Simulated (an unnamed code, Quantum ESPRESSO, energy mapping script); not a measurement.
# CrSe2 in the CdI2 structure: exchange couplings from total energies

Aim: the exchange couplings of CrSe2 in the CdI2 structure from the energies of a few collinear orders, and the ordering temperature that they give.

Main program and level: Quantum ESPRESSO 7.5; PBE with U = 3.85 eV on Cr d, ortho-atomic projectors; plane waves, U on orthogonalised atomic orbitals unless named otherwise, collinear spin, no spin–orbit coupling.

**1. The structure**

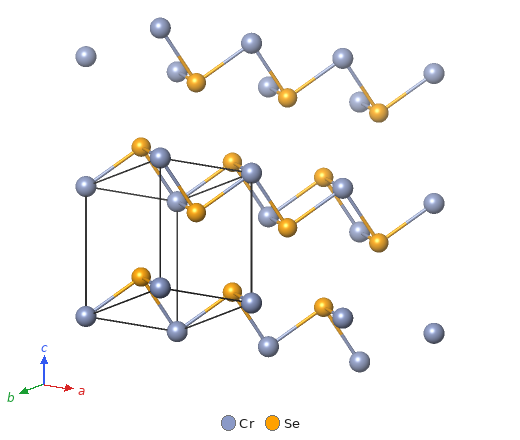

The cell as given, from a free direction (chromium light blue, selenium orange). 3×1×2 cells are drawn. Bonds to atoms that aren't drawn are left out. Some periodic images of atoms are drawn too.

Coordinates:

```cif
data_structure
_symmetry_space_group_name_H-M 'P-3m1'
_symmetry_Int_Tables_number 164
_cell_length_a 3.5281
_cell_length_b 3.5281
_cell_length_c 5.3083
_cell_angle_alpha 90.000
_cell_angle_beta 90.000
_cell_angle_gamma 120.000
_cell_volume 57.22
loop_
_atom_site_label
_atom_site_type_symbol
_atom_site_symmetry_multiplicity
_atom_site_Wyckoff_symbol
_atom_site_fract_x
_atom_site_fract_y
_atom_site_fract_z
_atom_site_occupancy
Cr1 Cr 1 a 0.00000 0.00000 0.00000 1
Se1 Se 2 d 0.33333 0.66667 0.26941 1
```

This cell was built for the study (CdI2 prototype, lattice guessed from radii), not taken from an experiment; the compound need not form in this structure.

The cell was relaxed beforehand in the unnamed code under PBEsol with U = 3.68 eV on Cr d, ortho-atomic projectors, D3(BJ) dispersion, from parallel moments.

A Hubbard U penalises fractional filling of the shell. It raises the cost of virtual hops to the neighbours, so couplings that rest on such hops usually weaken. These runs use Quantum ESPRESSO.

**2. Probe run**

One run in the crystal's own cell, under PBE with U = 2.8 eV on Cr d, ortho-atomic projectors, Quantum ESPRESSO with GBRV potentials, shows which elements keep a moment. Transition or f elements with 0.3 μB or more enter the spin model; moments induced on other atoms do not.

pw.in

```
&control
  calculation = 'scf'
  prefix = 'pw'
  outdir = './tmp/'
  pseudo_dir = './pseudo/'
  verbosity = 'low'
/
&system
  ibrav = 0
  nat = 3
  ntyp = 2
  ecutwfc = 45
  ecutrho = 360
  nbnd = 23
  occupations = 'smearing'
  smearing = 'fd'
  degauss = 0.00367493
  nspin = 2
  starting_magnetization(1) = 0.2143
/
&electrons
  conv_thr = 7.5e-09
  electron_maxstep = 120
  mixing_beta = 0.3
  mixing_mode = 'plain'
/
ATOMIC_SPECIES
  Cr 51.9961 Cr.upf
  Se 78.9710 Se.upf
CELL_PARAMETERS angstrom
  3.52805220 0.00000000 0.00000000
  -1.76402610 3.05538283 0.00000000
  0.00000000 0.00000000 5.30832437
ATOMIC_POSITIONS crystal
  Cr 0.00000000 0.00000000 0.00000000
  Se 0.33333333 0.66666667 0.26940522
  Se 0.66666667 0.33333333 0.73059478
K_POINTS automatic
  7 7 4 0 0 0
HUBBARD {ortho-atomic}
U Cr-3d 2.8
```

Run with:

```sh
OMP_NUM_THREADS=1 mpirun -n 4 pw.x -nk 4 -in pw.in > pw.out
```

The log of the run:

```text
Program PWSCF v.7.5 starts
[...]
unit-cell volume          =     386.1488 (a.u.)^3
     number of atoms/cell      =            3
[...]
number of electrons       =        26.00
     number of Kohn-Sham states=           23
     kinetic-energy cutoff     =      45.0000  Ry
     charge density cutoff     =     360.0000  Ry
     scf convergence threshold =      7.5E-09
[...]
Exchange-correlation= SLA  PW   PBE  PBE
[...]
Hubbard projectors: ortho-atomic
     Hubbard parameters of DFT+U (Dudarev formulation) in eV:
[...]
atomic species   magnetization
[...]
12 Sym. Ops., with inversion, found
[...]
number of k points=    28  Fermi-Dirac smearing, width (Ry)=  0.0037
[...]
Number of occupied Hubbard levels =    3.4000
     Atomic wfc used for Hubbard projectors are orthogonalized
[...]
iteration #  1     ecut=    45.00 Ry     beta= 0.30
[...]
Number of occupied Hubbard levels =    3.6988
[...]
total energy              =    -262.42964375 Ry
     estimated scf accuracy    <       0.72959745 Ry
     total magnetization       =     2.08 Bohr mag/cell
     absolute magnetization    =     3.09 Bohr mag/cell
     iteration #  2     ecut=    45.00 Ry     beta= 0.30
[...]
total energy              =    -262.51776048 Ry
     estimated scf accuracy    <       1.17029188 Ry
     total magnetization       =     2.75 Bohr mag/cell
     absolute magnetization    =     3.64 Bohr mag/cell
     iteration #  3     ecut=    45.00 Ry     beta= 0.30
[...]
total energy              =    -262.64267929 Ry
     estimated scf accuracy    <       0.03091845 Ry
     total magnetization       =     2.55 Bohr mag/cell
     absolute magnetization    =     3.56 Bohr mag/cell
[...]
total energy              =    -262.65661443 Ry
[...]
iteration # 12     ecut=    45.00 Ry     beta= 0.30
[...]
total energy              =    -262.65661449 Ry
     estimated scf accuracy    <          8.4E-09 Ry
     total magnetization       =     2.58 Bohr mag/cell
     absolute magnetization    =     3.83 Bohr mag/cell
     iteration # 13     ecut=    45.00 Ry     beta= 0.30
[...]
Magnetic moment per site  (integrated on atomic sphere of radius R)
     atom   1 (R=0.291)  charge= 12.1149  magn=  2.9045
     atom   2 (R=0.291)  charge=  3.6970  magn= -0.2267
     atom   3 (R=0.291)  charge=  3.6970  magn= -0.2267
     End of self-consistent calculation
     =================== HUBBARD OCCUPATIONS ===================
     ------------------------ ATOM    1 ------------------------
     Tr[ns(  1)] (up, down, total) =   3.89381  0.63832  4.53213
     Atomic magnetic moment for atom   1 =   3.25549
     SPIN  1
     eigenvalues:
       0.534  0.534  0.940  0.940  0.946
     eigenvectors (columns):
       0.000 -0.000  0.000 -0.000  1.000
      -0.760 -0.350  0.177 -0.518 -0.000
[...]
occupation matrix ns (before diag.):
[...]
SPIN  2
     eigenvalues:
[...]
eigenvectors (columns):
[...]
occupation matrix ns (before diag.):
[...]
0.000 -0.000  0.090  0.116 -0.000
       0.000  0.090 -0.000 -0.000  0.116
     Number of occupied Hubbard levels =    4.5321
 ------ SPIN UP ------------
          k = 0.0000 0.0000 0.0000 (  1959 PWs)   bands (ev):
   -63.4513 -34.8191 -34.7962 -34.7962  -5.2747  -2.8988   3.0649   5.7678
     5.7678   7.0678   7.0678   7.2497   9.8807   9.8807  10.7361  11.4479
    11.4479  14.4050  15.6216  18.1392  18.1392  20.7776  21.5806
          k = 0.0000 0.0000 0.1662 (  1947 PWs)   bands (ev):
   -63.4513 -34.8191 -34.7962 -34.7962  -5.0262  -3.4101   3.8865   5.8099
[...]
11.8539  14.7593  16.5972  17.9286  17.9286  19.9705  20.2116
          k = 0.0000 0.0000-0.3323 (  1978 PWs)   bands (ev):
[...]
12.2043  15.3445  16.8612  17.7127  17.7127  19.5320  19.5320
          k = 0.0000 0.1650 0.0000 (  1957 PWs)   bands (ev):
[...]
k = 0.0000 0.1650-0.3323 (  1972 PWs)   bands (ev):
[...]
k = 0.0000 0.3299-0.3323 (  1970 PWs)   bands (ev):
[...]
k =-0.1429 0.4124-0.1662 (  1970 PWs)   bands (ev):
[...]
------ SPIN DOWN ----------
[...]
k = 0.2857 0.4949 0.0000 (  1983 PWs)   bands (ev):
[...]
k = 0.2857 0.4949 0.1662 (  1975 PWs)   bands (ev):
[...]
k = 0.0000 0.3299-0.1662 (  1968 PWs)   bands (ev):
[...]
k = 0.0000 0.4949-0.1662 (  1972 PWs)   bands (ev):
[...]
13.8884  14.9986  16.4076  17.9868  19.0979  19.2618  21.4925
          k =-0.1429 0.4124-0.1662 (  1970 PWs)   bands (ev):
   -60.2034 -31.6413 -31.6117 -31.5955  -3.9566  -3.2270   4.3415   5.0395
     6.3384   6.9685   7.2316   7.9939  11.9600  12.4874  12.8417  13.2065
    13.8500  16.2146  17.3971  17.9838  18.6147  19.8338  19.9397
     the Fermi energy is     8.8635 ev
!    total energy              =    -262.65661455 Ry
     estimated scf accuracy    <          5.0E-10 Ry
     smearing contrib. (-TS)   =      -0.00043729 Ry
     internal energy E=F+TS    =    -262.65617726 Ry
     The total energy is F=E-TS. E is the sum of the following terms:
     one-electron contribution =    -122.92237612 Ry
     hartree contribution      =      72.18908368 Ry
     xc contribution           =     -82.07436879 Ry
     ewald contribution        =    -129.96939342 Ry
     Hubbard energy            =       0.12087739 Ry
     total magnetization       =     2.58 Bohr mag/cell
     absolute magnetization    =     3.83 Bohr mag/cell
     convergence has been achieved in  13 iterations
=------------------------------------------------------------------------------=
   JOB DONE.
=------------------------------------------------------------------------------=
```

It took 15 s on 4 MPI ranks of Arm Neoverse V2, shared host; peak memory 0.46 GiB; 58 s of CPU time.

Spin moment in the sphere by atom:

| atom | spin moment in the sphere (μB) |
| --- | --- |
| Cr1 | 2.90 |
| Se2 | -0.23 |
| Se3 | -0.23 |

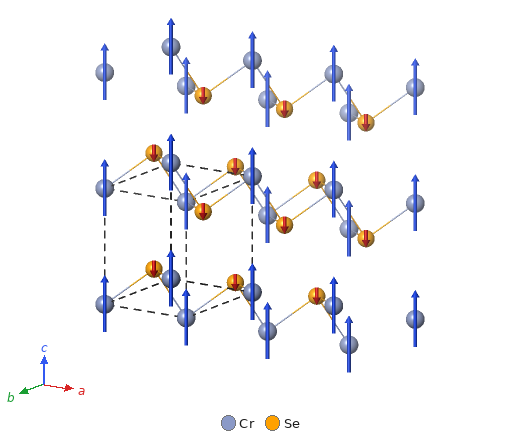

Spin moment in the sphere as arrows, the longest 2.90 μB. Up and down stand for the sign. Arrows give size and sign along the axis of quantisation, drawn up and down the page. Each arrow also spans its atom, so small moments look longer than they are. The two directions have two colours. Bonds to atoms that aren't drawn are left out. 3×1×2 cells are drawn. Some periodic images of atoms are drawn too.

The run ends ferromagnetic; Cr carries the moments.

**3. Run 1 (parallel; cell A, 6 atoms)**

The parallel order is the zero of energy for this cell and mesh.

The potential files are GBRV's for PBE; pw.x takes the functional from them.

pw.in

```
&control
  calculation = 'scf'
  prefix = 'pw'
  outdir = './tmp/'
  pseudo_dir = './pseudo/'
  verbosity = 'low'
/
&system
  ibrav = 0
  nat = 6
  ntyp = 2
  ecutwfc = 45
  ecutrho = 360
  nbnd = 41
  occupations = 'smearing'
  smearing = 'fd'
  degauss = 0.00367493
  nspin = 2
  starting_magnetization(1) = 0.2143
/
&electrons
  conv_thr = 1.5e-08
  electron_maxstep = 120
  mixing_beta = 0.3
  mixing_mode = 'plain'
/
ATOMIC_SPECIES
  Cr 51.9961 Cr.upf
  Se 78.9710 Se.upf
CELL_PARAMETERS angstrom
  -3.52805220 0.00000000 0.00000000
  0.00000000 0.00000000 -5.30832437
  0.00000000 -6.11076566 0.00000000
ATOMIC_POSITIONS crystal
  Cr 0.50000000 0.00000000 0.50000000
  Cr 0.00000000 0.00000000 0.00000000
  Se 0.50000000 0.73059478 0.16666667
  Se 0.00000000 0.73059478 0.66666667
  Se 0.00000000 0.26940522 0.33333333
  Se 0.50000000 0.26940522 0.83333333
K_POINTS automatic
  8 6 5 0 0 0
HUBBARD {ortho-atomic}
U Cr-3d 3.85
```

The log of the run:

```text
[banner, memory and clock lines left out]
Program PWSCF v.7.5 starts
[...]
unit-cell volume          =     772.2976 (a.u.)^3
     number of atoms/cell      =            6
[...]
number of electrons       =        52.00
     number of Kohn-Sham states=           41
     kinetic-energy cutoff     =      45.0000  Ry
     charge density cutoff     =     360.0000  Ry
     scf convergence threshold =      1.5E-08
[...]
Exchange-correlation= SLA  PW   PBE  PBE
[...]
Hubbard projectors: ortho-atomic
     Hubbard parameters of DFT+U (Dudarev formulation) in eV:
[...]
atomic species   magnetization
[...]
4 Sym. Ops., with inversion, found
[...]
number of k points=    80  Fermi-Dirac smearing, width (Ry)=  0.0037
[...]
Number of occupied Hubbard levels =    6.8000
     Atomic wfc used for Hubbard projectors are orthogonalized
[...]
iteration #  1     ecut=    45.00 Ry     beta= 0.30
[...]
Number of occupied Hubbard levels =    7.5110
[...]
total energy              =    -524.82154613 Ry
     estimated scf accuracy    <       1.27680431 Ry
     total magnetization       =     4.35 Bohr mag/cell
     absolute magnetization    =     6.61 Bohr mag/cell
     iteration #  2     ecut=    45.00 Ry     beta= 0.30
[...]
total energy              =    -525.02364485 Ry
     estimated scf accuracy    <       1.55703045 Ry
     total magnetization       =     5.68 Bohr mag/cell
     absolute magnetization    =     7.77 Bohr mag/cell
     iteration #  3     ecut=    45.00 Ry     beta= 0.30
[...]
total energy              =    -525.19509652 Ry
     estimated scf accuracy    <       0.06203717 Ry
     total magnetization       =     5.29 Bohr mag/cell
     absolute magnetization    =     7.52 Bohr mag/cell
     iteration #  4     ecut=    45.00 Ry     beta= 0.30
[...]
total energy              =    -525.21833464 Ry
     estimated scf accuracy    <       0.01907172 Ry
     total magnetization       =     5.34 Bohr mag/cell
     absolute magnetization    =     7.73 Bohr mag/cell
     iteration #  5     ecut=    45.00 Ry     beta= 0.30
[...]
total energy              =    -525.22300438 Ry
     estimated scf accuracy    <       0.00498875 Ry
     total magnetization       =     5.34 Bohr mag/cell
     absolute magnetization    =     7.92 Bohr mag/cell
     iteration #  6     ecut=    45.00 Ry     beta= 0.30
[...]
total energy              =    -525.22381086 Ry
     estimated scf accuracy    <       0.00031359 Ry
     total magnetization       =     5.30 Bohr mag/cell
     absolute magnetization    =     7.99 Bohr mag/cell
     iteration #  7     ecut=    45.00 Ry     beta= 0.30
[...]
total energy              =    -525.22396177 Ry
     estimated scf accuracy    <       0.00005363 Ry
     total magnetization       =     5.30 Bohr mag/cell
     absolute magnetization    =     8.04 Bohr mag/cell
     iteration #  8     ecut=    45.00 Ry     beta= 0.30
[...]
total energy              =    -525.22399182 Ry
     estimated scf accuracy    <       0.00001979 Ry
     total magnetization       =     5.29 Bohr mag/cell
     absolute magnetization    =     8.05 Bohr mag/cell
     iteration #  9     ecut=    45.00 Ry     beta= 0.30
[...]
total energy              =    -525.22400640 Ry
     estimated scf accuracy    <       0.00000888 Ry
     total magnetization       =     5.29 Bohr mag/cell
     absolute magnetization    =     8.05 Bohr mag/cell
     iteration # 10     ecut=    45.00 Ry     beta= 0.30
[...]
total energy              =    -525.22401679 Ry
     estimated scf accuracy    <       0.00000149 Ry
     total magnetization       =     5.29 Bohr mag/cell
     absolute magnetization    =     8.08 Bohr mag/cell
     iteration # 11     ecut=    45.00 Ry     beta= 0.30
[...]
total energy              =    -525.22401754 Ry
     estimated scf accuracy    <       0.00000046 Ry
     total magnetization       =     5.28 Bohr mag/cell
     absolute magnetization    =     8.08 Bohr mag/cell
     iteration # 12     ecut=    45.00 Ry     beta= 0.30
[...]
total energy              =    -525.22401857 Ry
     estimated scf accuracy    <       0.00000005 Ry
     total magnetization       =     5.28 Bohr mag/cell
     absolute magnetization    =     8.09 Bohr mag/cell
     iteration # 13     ecut=    45.00 Ry     beta= 0.30
[...]
total energy              =    -525.22401864 Ry
     estimated scf accuracy    <       0.00000002 Ry
     total magnetization       =     5.28 Bohr mag/cell
     absolute magnetization    =     8.09 Bohr mag/cell
     iteration # 14     ecut=    45.00 Ry     beta= 0.30
[...]
Magnetic moment per site  (integrated on atomic sphere of radius R)
     atom   1 (R=0.291)  charge= 12.1182  magn=  3.0341
     atom   2 (R=0.291)  charge= 12.1182  magn=  3.0340
     atom   3 (R=0.291)  charge=  3.7010  magn= -0.2506
     atom   4 (R=0.291)  charge=  3.7010  magn= -0.2505
     atom   5 (R=0.291)  charge=  3.7010  magn= -0.2505
     atom   6 (R=0.291)  charge=  3.7010  magn= -0.2506
     End of self-consistent calculation
     =================== HUBBARD OCCUPATIONS ===================
     ------------------------ ATOM    1 ------------------------
     Tr[ns(  1)] (up, down, total) =   3.95830  0.55889  4.51719
     Atomic magnetic moment for atom   1 =   3.39940
     SPIN  1
     eigenvalues:
       0.545  0.546  0.955  0.955  0.957
     eigenvectors (columns):
      -0.003 -0.000 -0.731 -0.000 -0.682
       0.000 -0.837  0.000 -0.548  0.000
      -0.835 -0.000  0.378 -0.000 -0.401
      -0.551 -0.000 -0.568  0.000  0.612
       0.000 -0.548 -0.000  0.837 -0.000
     occupation matrix ns (before diag.):
       0.956 -0.000 -0.001 -0.001  0.000
      -0.000  0.669 -0.000  0.000 -0.188
      -0.001 -0.000  0.670 -0.189  0.000
      -0.001  0.000 -0.189  0.831 -0.000
[...]
SPIN  2
     eigenvalues:
[...]
eigenvectors (columns):
[...]
occupation matrix ns (before diag.):
[...]
------------------------ ATOM    2 ------------------------
     Tr[ns(  2)] (up, down, total) =   3.95830  0.55890  4.51719
     Atomic magnetic moment for atom   2 =   3.39940
     SPIN  1
     eigenvalues:
[...]
eigenvectors (columns):
[...]
occupation matrix ns (before diag.):
[...]
SPIN  2
     eigenvalues:
[...]
eigenvectors (columns):
[...]
occupation matrix ns (before diag.):
       0.042 -0.000  0.000  0.000  0.000
      -0.000  0.158 -0.000  0.000  0.080
       0.000 -0.000  0.157  0.080  0.000
       0.000  0.000  0.080  0.101 -0.000
       0.000  0.080  0.000 -0.000  0.101
     Number of occupied Hubbard levels =    9.0344
     Number of k-points >= 100: set verbosity='high' to print the bands.
     the Fermi energy is     8.8114 ev
!    total energy              =    -525.22401869 Ry
     estimated scf accuracy    <          2.5E-09 Ry
     smearing contrib. (-TS)   =      -0.00169970 Ry
     internal energy E=F+TS    =    -525.22231899 Ry
     The total energy is F=E-TS. E is the sum of the following terms:
     one-electron contribution =    -245.87637326 Ry
     hartree contribution      =     144.49804955 Ry
     xc contribution           =    -164.21205404 Ry
     ewald contribution        =    -259.93878683 Ry
     Hubbard energy            =       0.30684559 Ry
     total magnetization       =     5.28 Bohr mag/cell
     absolute magnetization    =     8.09 Bohr mag/cell
     convergence has been achieved in  14 iterations
```

The job ended after 2.4 min (4 MPI ranks; peak memory 0.94 GiB).

Spin moment in the sphere by atom:

| atom | spin moment in the sphere (μB) |
| --- | --- |
| Cr1 | 3.03 |
| Cr2 | 3.03 |
| Se3 | -0.25 |
| Se4 | -0.25 |
| Se5 | -0.25 |
| Se6 | -0.25 |

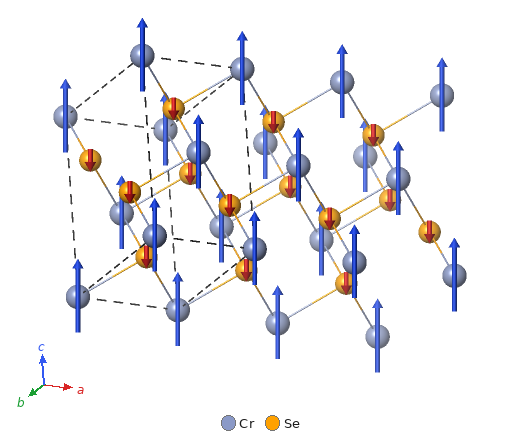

Spin moment in the sphere as arrows, the longest 3.03 μB. Up and down stand for the sign. Arrows give size and sign along the axis of quantisation, drawn up and down the page. Each arrow also spans its atom, so small moments look longer than they are. The two directions have two colours. 3×1×1 cells are drawn. Some periodic images of atoms are drawn too.

The run ends ferromagnetic.

[end of part 1 of 3]

[Logs and program files are shortened in this print: banners, set-up blocks, solver, clock and traceback lines can be left out without a mark of their own.]

[Logs are printed without paths, hosts, clocks, repeated set-up lines and the standing remarks that a program may print on its own settings, such as how far it seeks lower states.]

[Hosts, paths, dates, database ids (printed as entryN), source tags and the programs' standing remarks are cut or masked in the printed files.]

[Where a cell is said to come from a database of computed structures, the database is the Materials Project.]
